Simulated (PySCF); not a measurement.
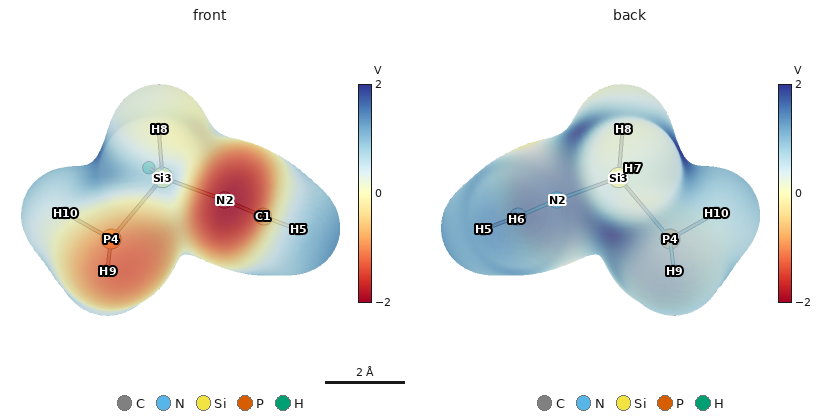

The picture shows: CH6NPSi (SMILES C=N[SiH2]P). The molecular electrostatic potential painted on the density surface at 0.004 e/bohr³, seen from the front and from behind; red is negative and blue positive.

Geometry: GFN2-xTB.

Theory: PBE0/pcSseg-1, SCF density, gas phase, non-relativistic in PySCF 2.14.0.

```yaml
atoms:
  - { symbol: C, position_ang: [2.0724, -0.4623, 0.2229] }
  - { symbol: N, position_ang: [1.0379, 0.1378, 0.5770] }
  - { symbol: Si, position_ang: [-0.3680, 0.7530, -0.1866] }
  - { symbol: P, position_ang: [-1.9917, -0.5113, 0.7096] }
  - { symbol: H, position_ang: [2.7988, -0.7571, 0.9764] }
  - { symbol: H, position_ang: [2.3220, -0.7244, -0.8088] }
  - { symbol: H, position_ang: [-0.4213, 0.7760, -1.6589] }
  - { symbol: H, position_ang: [-0.4727, 2.1075, 0.3494] }
  - { symbol: H, position_ang: [-1.9639, -1.4914, -0.2689] }
  - { symbol: H, position_ang: [-3.0048, 0.1768, 0.0653] }
```

### Describe the electrostatic potential map.

The most negative region (about −1.8 V) lies over N2, the most positive (about +1.8 V) over Si3. N2 is a likely acceptor of a hydrogen bond.

### How polar is the molecule by this calculation?

Its dipole moment is 2.32 D.

The PBE0/pcSseg-1 NMR shielding run behind this (10 atoms in its input) took 14 s of wall time on one thread of Intel Xeon at 2.7 GHz, with a peak memory of 0.5 GiB. The host was shared with other jobs.
